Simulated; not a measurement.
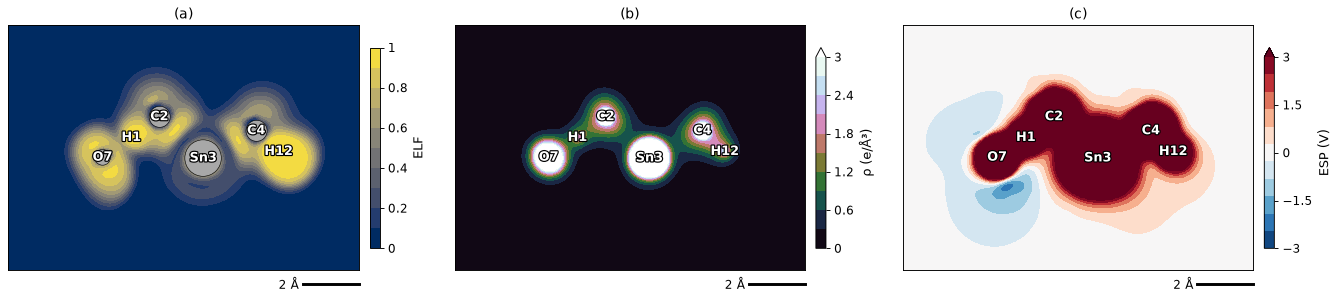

Figure. C$_{5}$H$_{15}$OSn (doublet). (a) ELF; (b) electron density; (c) molecular electrostatic potential on the plane of atoms H1, C2 and Sn3. Grey discs cover the atomic cores in the ELF map.

A transition-state structure; geometry: PBE0-D4/def2-TZVP; core potentials replace the inner electrons of Sn.

Level of theory: UKS PBE0-D4/def2-TZVPP.

```xyz
22

H     0.2721   -1.3014    1.1484
C    -0.4189   -1.5111    0.1205
Sn   -0.6965    0.5018   -0.5629
C    -1.8685    0.4899   -2.3649
C    -1.6945    1.5936    0.9840
C     1.2456    1.3260   -0.9377
O     1.0579   -1.1428    2.1154
C     2.2970   -1.6500    1.7490
H    -1.3013   -2.0366    0.4858
H     0.1845   -2.1599   -0.5147
H    -2.8453    0.0424   -2.1769
H    -2.0132    1.5114   -2.7202
H    -1.3624   -0.0839   -3.1423
H    -2.6959    1.1933    1.1480
H    -1.1253    1.5065    1.9099
H    -1.7782    2.6477    0.7172
H     1.7706    0.7399   -1.6931
H     1.1641    2.3548   -1.2908
H     1.8277    1.3168   -0.0156
H     2.9765   -1.4344    2.5844
H     2.7143   -1.1658    0.8552
H     2.2897   -2.7382    1.6014
```

> What does the map show?

- Atoms in the plane: H, C, Sn and O.
- O7···H1 (1.26 Å): the density falls to about 1 e/Å³ on the way; the ELF climbs to about 0.95 towards the hydrogen, as it does in any bond to H.
- C–Sn (2.14 Å): ρ is about 0.7 e/Å³ halfway; the ELF peaks at about 0.90 in the valence shell of C, 0.7 Å from its nucleus, and drops to about 0.20 between the two atoms.
- C–H (1.09 Å): ρ at the midpoint is about 2 e/Å³; the ELF climbs to about 1 towards the hydrogen (an ordinary covalent bond to hydrogen).
- The ELF also peaks beside O7, away from the bonds: non-bonding electrons, paired or unpaired.
- Outside the dense part of the molecule the potential is most negative (−2.2 V) near O7.

The PBE0-D4/def2-TZVPP run behind this (22 atoms in its input) took 5.5 s of wall time on one NVIDIA H100 GPU, with 11 threads of AMD EPYC 7R13. Launch command: `dft run in.yaml --threads 11 --pin off --events-out ev --progress --plain --max-ram 174080MiB --backend cuda --devices 0, --max-vram 75GiB`. The host was shared, and the program was a development build.
